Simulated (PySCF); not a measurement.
**Single-point calculation, with input and output: SnSe (charge +1)**

System: SnSe, charge +1, multiplicity 2.
Method: RPA (PBE)/STO-3G, UKS (PySCF 2.14.0).

The geometry is that of the parent species in another charge or spin state. The geometry comes from this level: GFN2-xTB.

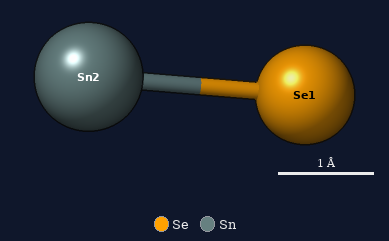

Figure 1. The structure as given in the input (ball-and-stick view, seen at a tilt; atoms are numbered from 1 in the order of the input). Sticks mark near contacts.

## Key numbers

| quantity | value |
| --- | --- |
| outcome | converged |
| total energy | −8336.786811 hartree |
| SCF energy | −8338.950208 hartree |
| correlation energy | −0.145502 hartree |
| basis functions | 45 |
| ⟨S²⟩ | 0.758 |
| hardware | 1 thread of AMD EPYC (Zen 5), 16 GiB of memory available, shared host |
| wall time | 2.9 s |
| peak memory | 0.26 GiB |

The record of the run, not the program, notes: dipole of an ion depends on the origin; no relativistic term for heavy atoms.

## Input (calc.py)
```python
from pyscf import gto, dft
from pyscf.gw.urpa import URPA

system = gto.Mole()
system.atom = [
    ('Se', (0.000000, 0.000000, 0.000000)),
    ('Sn', (0.000000, 0.000000, 2.338340)),
]
system.basis = 'sto-3g'
system.charge = 1
system.max_memory = 1860
system.verbose = 3
system.spin = 1
system.build()

mf = dft.UKS(system)
mf.xc = 'pbe'
mf.grids.level = 5
mf.conv_tol = 1e-10
mf.kernel()
if not mf.converged:
    mf = mf.newton().run(mf.mo_coeff, mf.mo_occ)

rpa = URPA(mf, frozen=27)
rpa.kernel()
e_exx = mf.to_hf().energy_tot(mf.make_rdm1())
etot = e_exx + rpa.e_corr
print('Final energy', etot)
```

Launch command:
```bash
OMP_NUM_THREADS=1 python calc.py
```

## The program's output
```
WARN: HOMO -0.660628166405095 >= LUMO -0.660628166405095

converged SCF energy = -8338.95020751764  <S^2> = 0.75763939  2S+1 = 2.0076249

WARN: Even tempered Gaussians are generated as DF auxbasis for  Sn

E(URPA) = -8338.03110837515  E_corr = -0.145501554151058  E_hf = -8337.885606821
Final energy -8336.786811068785
```
